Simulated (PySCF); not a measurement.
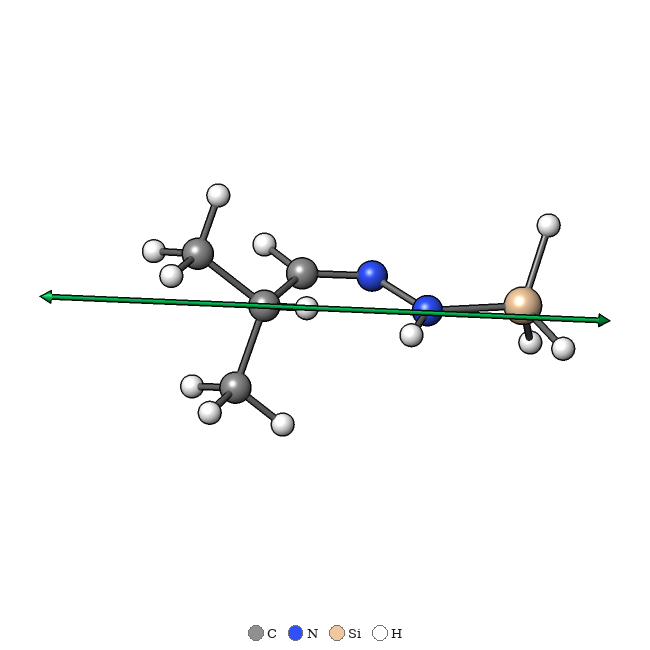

The double arrow shows the direction of the transition dipole to excited singlet state 3 (its length means nothing). The computed structure is the end point of a GFN2-xTB optimisation. No frequency run is at hand to confirm it as a minimum. Method: TDDFT PBE0/def2-SVPD, vertical, gas phase, core orbitals frozen in the response (PySCF 2.14.0).

Question: Where does the transition lie, and how strong is it?

Answer: 5.90 eV (210 nm), oscillator strength 0.35, of mixed character, with the largest part HOMO → LUMO (weight 0.48); transition dipole 3.95 D.

The geometry is semi-empirical. Around Si such bond lengths and angles can be off by a tenth of an ångström or more and by several degrees, and values that hang on the shape move with them.

The TDDFT PBE0/def2-SVPD run behind this (19 atoms in its input) took 41 s on one thread of Arm Neoverse V2, with a peak memory of 0.93 GiB. The host was shared, so the time is rough.
